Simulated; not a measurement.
```xyz
9

F     1.7341   -0.2137    1.1486
C     0.9983    0.5977    0.2738
O     0.7361   -0.0839   -0.9050
C    -0.5362   -0.7528   -0.7747
Ga   -0.9631    0.4637    0.7663
H     1.6285    1.4638    0.0644
H    -0.4015   -1.8126   -0.5379
H    -1.0863   -0.6681   -1.7142
H    -2.1098    1.0058    1.6788
```

Geometry: PBE0-D4/def2-TZVP.

Level of theory: RKS PBE0-D4/def2-TZVPP.

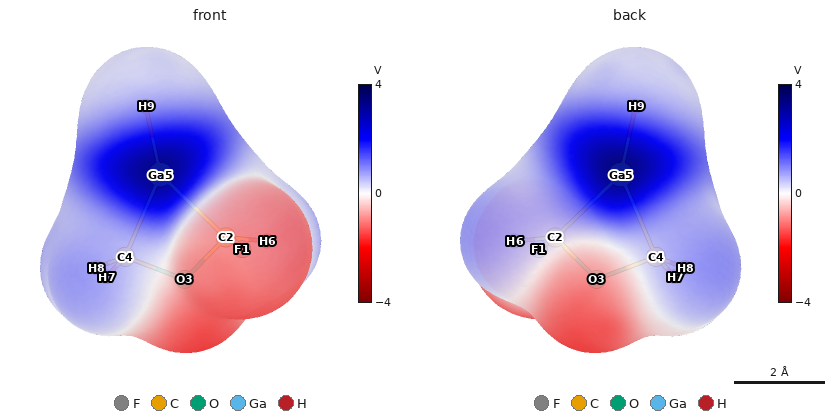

C₂H₄FGaO (SMILES F[CH]1O[CH2][GaH]1). The electrostatic potential painted on the density surface at 0.002 e/bohr³, seen from the front and from behind; the colour scale runs from red (negative) to blue (positive).

Question: Where is the surface potential most negative and most positive?

Answer: The most negative region (about −1.5 V) lies over O3, the most positive (about +3.2 V) over Ga5. O3 is a likely acceptor of a hydrogen bond.

The PBE0-D4/def2-TZVPP single point behind this (9 atoms in its input) took 3.1 s (wall time) on 4 threads of Arm Neoverse V1. Launch command: `dft run in.yaml --threads 4 --pin off --events-out ev --progress --plain --max-ram 10444MiB`. The host was shared, and the program was a development build.
